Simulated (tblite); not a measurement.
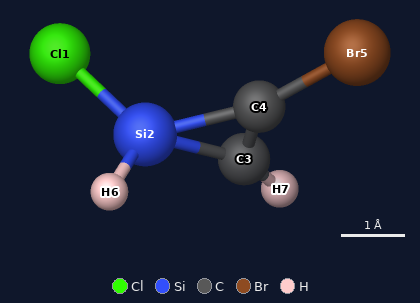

*The starting structure (ball-and-stick view, seen at a tilt; atoms are numbered from 1 in the order of the input).*

Bond lengths as drawn: Br–C 1.90 Å, Cl–Si 2.00 Å, C–C 1.34 Å, C–H 1.07 Å, C–Si 1.87 Å and H–Si 1.44 Å.

## Molecular dynamics, with input and output: C2H2BrClSi

- system: C2H2BrClSi, SMILES Cl[SiH]1C=C1Br
- method: IPEA1-xTB, R-SCC (tblite 0.8.0)

The geometry comes from this level: GFN2-xTB.

### The program's output
```
Time[ps]      Etot[eV]     Epot[eV]     Ekin[eV]    T[K]
0.0000        -436.6869    -437.3317       0.6448   712.7
0.0030        -436.6837    -437.1250       0.4414   487.8
0.0060        -436.6866    -437.2268       0.5402   597.0
0.0090        -436.6854    -437.0659       0.3805   420.6
0.0120        -436.6848    -437.0204       0.3356   370.9
0.0150        -436.6854    -437.0206       0.3352   370.4
0.0180        -436.6870    -437.1106       0.4236   468.2
0.0210        -436.6842    -436.9118       0.2276   251.6
0.0240        -436.6857    -436.9776       0.2919   322.6
0.0270        -436.6864    -437.1087       0.4223   466.8
0.0300        -436.6852    -437.1000       0.4148   458.4
0.0330        -436.6859    -437.0749       0.3889   429.9
0.0360        -436.6848    -437.0026       0.3177   351.2
0.0390        -436.6861    -437.0975       0.4114   454.7
0.0420        -436.6853    -437.0206       0.3353   370.6
0.0450        -436.6853    -437.0872       0.4019   444.2
0.0480        -436.6846    -437.0770       0.3924   433.6
0.0510        -436.6867    -437.2251       0.5384   595.0
0.0540        -436.6835    -437.1215       0.4380   484.1
0.0570        -436.6861    -437.2950       0.6089   672.9
0.0600        -436.6854    -437.1751       0.4897   541.2
Potential energy: -10081.497295 kcal/mol
Dipole: 2.5454 D
Charges: [-0.0755  0.2206 -0.0665 -0.0158 -0.0765 -0.0338  0.0474]
Final positions (angstrom):
Cl    -2.123208    -1.118633     1.218320
Si    -0.507125    -0.033435     0.904212
C      0.745878    -0.472523    -0.316221
C     -0.122221     0.452496    -0.842917
Br     0.226401     1.383195    -2.480942
H     -0.388126     0.905344     2.103755
H      1.617812    -0.936234    -0.802063
```

### Trajectory as extended XYZ (Å, eV, eV/Å), 21 frames, from step=0 to step=120
```
7
Properties=species:S:1:pos:R:3:forces:R:3 step=0 time_fs=0.0 energy=-437.33173 temperature=712.7
Cl   -2.1483   -1.0998    1.1426    0.8923   0.6241  -0.0257
Si   -0.4992    0.0038    0.9004   -0.1308   0.0092  -0.4707
C     0.8799   -0.5157   -0.2561    0.3479  -1.0819   1.3609
C     0.1346    0.4528   -0.8019   -1.3659   1.2177  -0.0125
Br    0.1731    1.3705   -2.4635    0.2054  -0.2610   0.1284
H    -0.2740    0.8904    2.0188   -0.1684  -0.5824  -0.5653
H     1.7340   -1.1020   -0.5405    0.2195   0.0743  -0.4151
7
Properties=species:S:1:pos:R:3:forces:R:3 step=6 time_fs=3.0 energy=-437.12505 temperature=487.8
Cl   -2.1472   -1.1015    1.1495    0.6514   0.4188  -0.0450
Si   -0.5098   -0.0062    0.9049   -0.1952  -1.7565  -3.2570
C     0.8593   -0.5131   -0.2742    2.7244  -2.9878   1.1852
C     0.1775    0.4922   -0.7848   -2.4151   1.8309  -0.3671
Br    0.1737    1.3686   -2.4653    0.2905  -0.1263   0.0581
H    -0.3458    0.8975    1.8709    0.3380   1.5994   2.1404
H     1.7477   -1.1233   -0.6044   -1.3939   1.0214   0.2854
7
Properties=species:S:1:pos:R:3:forces:R:3 step=12 time_fs=6.0 energy=-437.22679 temperature=597.0
Cl   -2.1445   -1.1022    1.1563    0.3687   0.2232  -0.0043
Si   -0.5207   -0.0202    0.9007    0.7310   0.4032  -1.8500
C     0.8549   -0.5288   -0.2835   -0.4948   0.1403   1.4290
C     0.2039    0.5435   -0.7694   -2.0348   0.3067   0.5683
Br    0.1746    1.3666   -2.4670    0.3610  -0.0092  -0.0029
H    -0.3962    1.0033    1.8636    0.0702  -0.2460   0.3378
H     1.6719   -1.0780   -0.6547    0.9987  -0.8183  -0.4779
7
Properties=species:S:1:pos:R:3:forces:R:3 step=18 time_fs=9.0 energy=-437.06595 temperature=420.6
Cl   -2.1409   -1.1024    1.1631    0.0717   0.0232   0.0420
Si   -0.5295   -0.0333    0.8905    1.3104   2.2017  -0.6632
C     0.8491   -0.5448   -0.2833   -0.7929   1.5592   0.2805
C     0.2157    0.5968   -0.7502   -1.2102  -1.6192   1.2217
Br    0.1759    1.3646   -2.4687    0.3882   0.0504   0.0636
H    -0.4380    1.0961    1.8955   -0.0087  -1.7889  -0.9647
H     1.6552   -1.0842   -0.7367    0.2415  -0.4265   0.0201
7
Properties=species:S:1:pos:R:3:forces:R:3 step=24 time_fs=12.0 energy=-437.02040 temperature=370.9
Cl   -2.1371   -1.1025    1.1699   -0.1961  -0.1911   0.0226
Si   -0.5344   -0.0401    0.8779    1.2697   1.8139  -0.7901
C     0.8382   -0.5503   -0.2812    0.5104   1.2766  -1.2338
C     0.2187    0.6389   -0.7228   -0.5905  -2.5774   0.8290
Br    0.1777    1.3626   -2.4703    0.3810   0.0243   0.3381
H    -0.4791    1.0494    1.8569    0.1323  -1.1624  -0.3442
H     1.6566   -1.1238   -0.8132   -1.5068   0.8161   1.1784
7
Properties=species:S:1:pos:R:3:forces:R:3 step=30 time_fs=15.0 energy=-437.02056 temperature=370.4
Cl   -2.1337   -1.1031    1.1768   -0.3952  -0.3743  -0.0697
Si   -0.5354   -0.0420    0.8625    0.8082  -0.5461  -2.2010
C     0.8289   -0.5457   -0.2862   -1.3577   2.4960   0.0523
C     0.2172    0.6632   -0.6898   -0.3316  -2.2861  -0.3166
Br    0.1798    1.3607   -2.4716    0.3527  -0.0487   0.7208
H    -0.5084    0.9187    1.8034    0.3297   1.3517   2.0157
H     1.5569   -1.1127   -0.8072    0.5938  -0.5925  -0.2015
7
Properties=species:S:1:pos:R:3:forces:R:3 step=36 time_fs=18.0 energy=-437.11063 temperature=468.2
Cl   -2.1313   -1.1045    1.1836   -0.3971  -0.3664  -0.1651
Si   -0.5341   -0.0443    0.8416   -0.1131   0.4270   0.3838
C     0.8115   -0.5244   -0.2915   -0.5131   1.1075   0.2176
C     0.2132    0.6717   -0.6594   -0.3650  -0.8428  -1.8766
Br    0.1823    1.3587   -2.4720    0.2963  -0.0810   1.0459
H    -0.5106    0.8715    1.8918    0.3643   0.2677   0.7540
H     1.4942   -1.1435   -0.8105    0.7277  -0.5120  -0.3596
7
Properties=species:S:1:pos:R:3:forces:R:3 step=42 time_fs=21.0 energy=-436.91183 temperature=251.6
Cl   -2.1299   -1.1069    1.1899   -0.2827  -0.2423  -0.2443
Si   -0.5332   -0.0456    0.8218   -1.1510   1.6078   3.8677
C     0.7915   -0.4966   -0.2961    2.4263  -2.5219  -0.9770
C     0.2063    0.6743   -0.6425   -0.5823   0.9774  -3.2324
Br    0.1852    1.3566   -2.4714    0.2296  -0.0372   1.1577
H    -0.4821    0.8505    2.0433    0.2923  -1.1570  -1.4240
H     1.4824   -1.2046   -0.8352   -0.9323   1.3733   0.8522
7
Properties=species:S:1:pos:R:3:forces:R:3 step=48 time_fs=24.0 energy=-436.97761 temperature=322.6
Cl   -2.1291   -1.1098    1.1956   -0.2802  -0.1961  -0.3166
Si   -0.5356   -0.0422    0.8133   -1.2165   1.2113   4.0785
C     0.7863   -0.4840   -0.3061    0.8600  -1.2540   0.3605
C     0.1954    0.6830   -0.6480   -0.5928   1.1956  -3.1475
Br    0.1883    1.3545   -2.4695    0.1784   0.0833   0.9577
H    -0.4285    0.7422    2.0875    0.2308  -0.7762  -1.3959
H     1.4158   -1.1741   -0.8060    0.8204  -0.2640  -0.5368
7
Properties=species:S:1:pos:R:3:forces:R:3 step=54 time_fs=27.0 energy=-437.10875 temperature=466.8
Cl   -2.1291   -1.1132    1.2006   -0.3922  -0.2169  -0.3610
Si   -0.5415   -0.0353    0.8164   -0.7254  -0.2197   0.8067
C     0.7873   -0.4800   -0.3140   -0.3132   0.1017   0.4705
C     0.1804    0.6993   -0.6754   -0.2624  -0.2956  -1.7055
Br    0.1915    1.3525   -2.4666    0.1359   0.3074   0.4277
H    -0.3529    0.5764    2.0299    0.4758   0.8438   1.1489
H     1.4115   -1.1591   -0.8169    1.0816  -0.5208  -0.7874
7
Properties=species:S:1:pos:R:3:forces:R:3 step=60 time_fs=30.0 energy=-437.10005 temperature=458.4
Cl   -2.1300   -1.1172    1.2047   -0.3819  -0.1139  -0.3258
Si   -0.5497   -0.0288    0.8225    0.0407  -0.2534  -0.4377
C     0.7875   -0.4768   -0.3199    0.7651  -0.6560  -1.3252
C     0.1636    0.7133   -0.7149    0.0584  -2.0316   0.3471
Br    0.1950    1.3508   -2.4633    0.1058   0.6520  -0.4388
H    -0.2366    0.4713    2.0556    0.4520   0.8985   1.2927
H     1.4820   -1.1716   -0.8807   -1.0401   1.5044   0.8876
7
Properties=species:S:1:pos:R:3:forces:R:3 step=66 time_fs=33.0 energy=-437.07487 temperature=429.9
Cl   -2.1318   -1.1214    1.2080   -0.2117   0.0828  -0.2389
Si   -0.5576   -0.0229    0.8279    1.5677   0.6048   1.2188
C     0.7914   -0.4765   -0.3335   -1.1113   1.3600  -0.3043
C     0.1469    0.7131   -0.7519    0.0147  -2.9840   2.2618
Br    0.1985    1.3499   -2.4604    0.1090   1.0283  -1.4022
H    -0.0901    0.4370    2.1714   -0.5750  -0.1412  -1.4850
H     1.4879   -1.0808   -0.8876    0.2064   0.0491  -0.0503
7
Properties=species:S:1:pos:R:3:forces:R:3 step=72 time_fs=36.0 energy=-437.00257 temperature=351.2
Cl   -2.1341   -1.1254    1.2107   -0.0187   0.2371  -0.2008
Si   -0.5608   -0.0153    0.8367    1.9652   0.4049   1.0535
C     0.7876   -0.4672   -0.3491   -1.7383   1.6397   0.5678
C     0.1301    0.6922   -0.7733   -0.4593  -2.4844   2.7859
Br    0.2022    1.3500   -2.4591    0.1047   1.2420  -1.8540
H     0.0120    0.3979    2.1784   -0.9471  -0.1734  -1.7098
H     1.5145   -0.9846   -0.9002    1.0934  -0.8659  -0.6425
7
Properties=species:S:1:pos:R:3:forces:R:3 step=78 time_fs=39.0 energy=-437.09754 temperature=454.7
Cl   -2.1365   -1.1288    1.2129    0.1733   0.3590  -0.2173
Si   -0.5585   -0.0067    0.8483    0.6870  -0.5913  -0.8352
C     0.7743   -0.4484   -0.3622    1.8584  -1.5828  -0.6196
C     0.1097    0.6542   -0.7758   -1.2972  -0.4407   1.4656
Br    0.2060    1.3515   -2.4596    0.0354   1.1773  -1.5408
H     0.0407    0.3489    2.0557   -0.1065   0.5497   0.6391
H     1.6049   -0.9435   -0.9470   -1.3504   0.5287   1.1082
7
Properties=species:S:1:pos:R:3:forces:R:3 step=84 time_fs=42.0 energy=-437.02063 temperature=370.6
Cl   -2.1384   -1.1314    1.2146    0.3880   0.4946  -0.2114
Si   -0.5541    0.0000    0.8572   -0.5512  -1.4822  -2.1078
C     0.7721   -0.4395   -0.3779    1.7823  -2.4611   0.9829
C     0.0799    0.6132   -0.7680   -2.0871   1.7530  -0.3446
Br    0.2098    1.3542   -2.4619   -0.0773   0.9421  -0.9190
H     0.0644    0.3479    1.9909    0.7038   1.0602   2.3800
H     1.6070   -0.8741   -0.9188   -0.1586  -0.3067   0.2200
7
Properties=species:S:1:pos:R:3:forces:R:3 step=90 time_fs=45.0 energy=-437.08719 temperature=444.2
Cl   -2.1394   -1.1327    1.2158    0.5953   0.6337  -0.1459
Si   -0.5506    0.0026    0.8611    0.8592  -0.9150   1.0905
C     0.7807   -0.4468   -0.3863   -0.4516  -1.0993   2.4176
C     0.0360    0.5836   -0.7621   -1.4384   1.8347  -1.3059
Br    0.2135    1.3580   -2.4651   -0.2095   0.6925  -0.3763
H     0.1253    0.4240    2.0869   -0.9593   0.0002  -0.7208
H     1.6079   -0.8347   -0.8783    1.6044  -1.1468  -0.9590
7
Properties=species:S:1:pos:R:3:forces:R:3 step=96 time_fs=48.0 energy=-437.07700 temperature=433.6
Cl   -2.1390   -1.1325    1.2166    0.6656   0.6666  -0.0882
Si   -0.5448    0.0022    0.8676    1.1682  -0.7859   1.9459
C     0.7893   -0.4629   -0.3799    0.8458  -0.6145   0.4555
C    -0.0176    0.5662   -0.7652    0.5142   0.2521  -1.4609
Br    0.2170    1.3625   -2.4688   -0.3531   0.4624   0.0322
H     0.1149    0.5057    2.1404   -1.3100  -0.4369  -1.5943
H     1.6990   -0.8709   -0.8931   -1.5307   0.4562   0.7098
7
Properties=species:S:1:pos:R:3:forces:R:3 step=102 time_fs=51.0 energy=-437.22511 temperature=595.0
Cl   -2.1370   -1.1307    1.2172    0.6017   0.5715  -0.0671
Si   -0.5355   -0.0007    0.8795    0.4827  -1.2802   0.1131
C     0.8014   -0.4826   -0.3687   -1.5557   1.3400   0.4347
C    -0.0676    0.5507   -0.7784    2.1169  -1.2148  -0.9216
Br    0.2201    1.3675   -2.4724   -0.4539   0.2415   0.2857
H     0.0001    0.5563    2.0723   -0.4330   0.1227  -0.0856
H     1.6903   -0.8829   -0.8641   -0.7588   0.2193   0.2408
7
Properties=species:S:1:pos:R:3:forces:R:3 step=108 time_fs=54.0 energy=-437.12155 temperature=484.1
Cl   -2.1334   -1.1275    1.2176    0.4720   0.3912  -0.0482
Si   -0.5250   -0.0078    0.8913   -0.4333  -2.1208  -2.4136
C     0.8014   -0.4925   -0.3536   -4.2746   2.8095   1.2138
C    -0.1030    0.5271   -0.7982    2.6376  -1.6064  -0.2916
Br    0.2228    1.3728   -2.4757   -0.4970   0.0231   0.4254
H    -0.1492    0.6256    2.0084    0.5167   1.2966   2.0888
H     1.6354   -0.8852   -0.8242    1.5786  -0.7932  -0.9747
7
Properties=species:S:1:pos:R:3:forces:R:3 step=114 time_fs=57.0 energy=-437.29503 temperature=672.9
Cl   -2.1288   -1.1233    1.2180    0.3720   0.2320   0.0187
Si   -0.5154   -0.0205    0.8975   -0.3481  -0.0139   0.3448
C     0.7758   -0.4849   -0.3322   -0.3366   0.5724  -0.9561
C    -0.1200    0.4926   -0.8204    2.1138  -0.8364  -0.0255
Br    0.2248    1.3781   -2.4786   -0.5017  -0.1917   0.5055
H    -0.2690    0.7786    2.0763   -0.0719  -0.4028  -0.6707
H     1.6645   -0.9310   -0.8384   -1.2274   0.6405   0.7833
7
Properties=species:S:1:pos:R:3:forces:R:3 step=120 time_fs=60.0 energy=-437.17510 temperature=541.2
Cl   -2.1232   -1.1186    1.2183    0.2042   0.0355   0.0909
Si   -0.5071   -0.0334    0.9042   -1.1614   1.5077   1.6432
C     0.7459   -0.4725   -0.3162    1.2383  -0.8573  -1.0328
C    -0.1222    0.4525   -0.8429    0.6708   0.7017  -0.0289
Br    0.2264    1.3832   -2.4809   -0.4567  -0.3918   0.5186
H    -0.3881    0.9053    2.1037    0.0651  -1.3689  -1.7764
H     1.6178   -0.9362   -0.8021   -0.5605   0.3730   0.5855
```

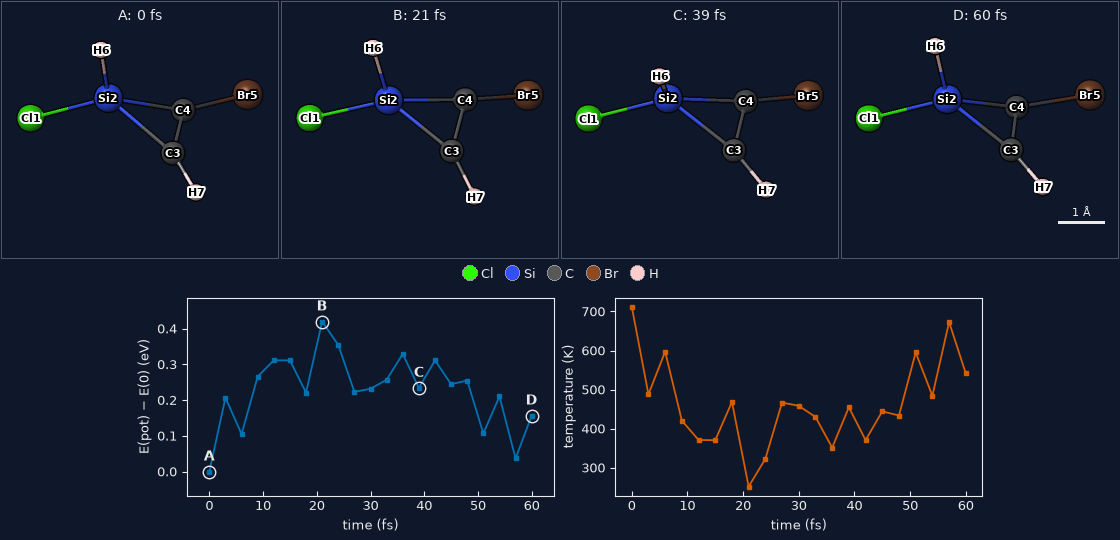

*Frames of the molecular dynamics (ball-and-stick, seen at a tilt) above the curves, on which the letters mark them.*

The trajectory kept here has 21 frames over 60 fs. The temperature starts at 713 K, ranges from 252 to 713 K and averages 476 K over the second half. The potential energy ends 0.157 eV above its first value. After an unweighted best fit of the last frame on the first, the root-mean-square displacement is 0.14 Å.

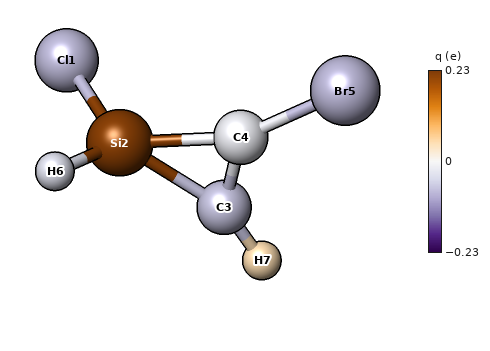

*Mulliken charges, as the colour of each atom (ball-and-stick view, seen at a tilt; atoms are numbered from 1 in the order of the input).*

By element: Cl −0.08, Si +0.22, C −0.07 to −0.02, Br −0.08 and H −0.03 to +0.05 e.

This output came from the following input.

### Input (calc.py)
```python
import json
import numpy as np
from ase import Atoms
from tblite.ase import TBLite
from ase.units import kcal, mol as mol_
from ase.units import Debye
from ase import units
from ase.md.velocitydistribution import MaxwellBoltzmannDistribution, Stationary, ZeroRotation
from ase.md.verlet import VelocityVerlet

molecule = Atoms(
    symbols=["Cl", "Si", "C", "C", "Br", "H", "H"],
    positions=[
        [-2.148330, -1.099790, 1.142640],
        [-0.499200, 0.003810, 0.900450],
        [0.879850, -0.515710, -0.256070],
        [0.134620, 0.452800, -0.801900],
        [0.173110, 1.370470, -2.463480],
        [-0.274040, 0.890400, 2.018810],
        [1.733970, -1.101980, -0.540460],
    ],
)
start = molecule.get_positions()

molecule.calc = TBLite(method="IPEA1-xTB", multiplicity=1, verbosity=0)
MaxwellBoltzmannDistribution(molecule, temperature_K=600, rng=np.random.default_rng(207))
Stationary(molecule)
ZeroRotation(molecule)
dyn = VelocityVerlet(molecule, timestep=0.5 * units.fs, trajectory="md.traj", logfile="-", loginterval=6)
dyn.run(120)
print(f"Potential energy: {molecule.get_potential_energy() / (kcal / mol_):.6f} kcal/mol")
print(f"Dipole: {np.linalg.norm(molecule.get_dipole_moment()) / Debye:.4f} D")
print("Charges:", np.round(molecule.get_charges(), 4))
print("Final positions (angstrom):")
for a in molecule:
    print(f"{a.symbol:<2} {a.x:12.6f} {a.y:12.6f} {a.z:12.6f}")
json.dump(dict(energy=molecule.get_potential_energy(), forces=molecule.get_forces().tolist(), dipole=molecule.get_dipole_moment().tolist(), charges=molecule.get_charges().tolist(),
               symbols=molecule.get_chemical_symbols(), start=start.tolist(), final=molecule.positions.tolist()), open("results.json", "w"))
```

Run as:
```bash
python calc.py
```

### Results in brief

| quantity | value |
| --- | --- |
| outcome | finished |
| mean temperature over the second half | 476 K |
| trajectory | 21 frames kept, 60 fs |
| potential energy (last step) | −16.065888 hartree |
| largest force (last step) | 2.514 eV/Å |
| dipole moment (last step) | 2.55 D |
| hardware | 1 thread of AMD EPYC (Zen 5), 16 GiB of memory available, shared host |
| wall time | 0.64 s |
| peak memory | 0.11 GiB |

### Notes

Settings noted for this run: time_step. So short a trajectory is not equilibrated.
